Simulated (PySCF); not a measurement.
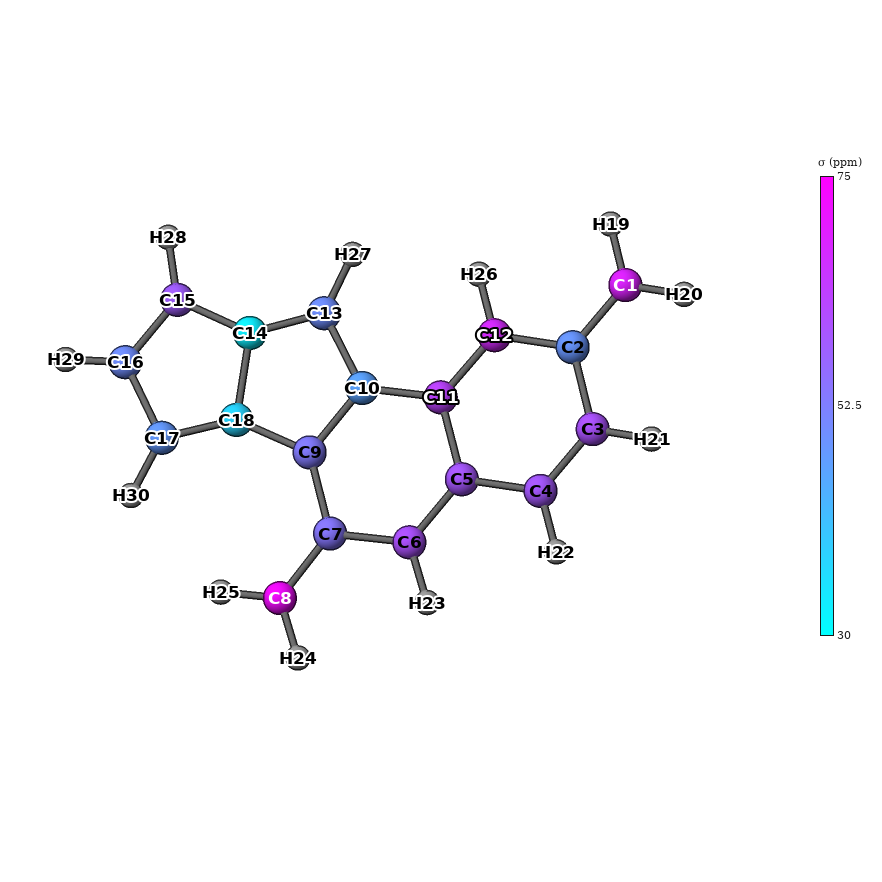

Atoms are coloured by their isotropic NMR shieldings (C only, the others grey). The computed structure is the end point of a GFN2-xTB optimisation. No frequency run is at hand to confirm it as a minimum. Method: GIAO OPBE/pcSseg-1 NMR shielding, non-relativistic, gas phase (PySCF 2.14.0).

Give the isotropic NMR shieldings of the C atoms atom by atom.

```tsv
atom	σ (ppm)
C1	68.8
C2	48.6
C3	60.3
C4	59.3
C5	59.5
C6	60.5
C7	53.9
C8	72.8
C9	53.2
C10	46.2
C11	63.2
C12	67.6
C13	49.8
C14	33.0
C15	58.5
C16	50.0
C17	47.9
C18	37.4
```

Timing: the OPBE/pcSseg-1 NMR shielding run behind this (30 atoms in its input) took 65 s on one thread of Arm Neoverse N1, with a peak memory of 0.6 GiB. The host was shared with other jobs, which can slow a run.
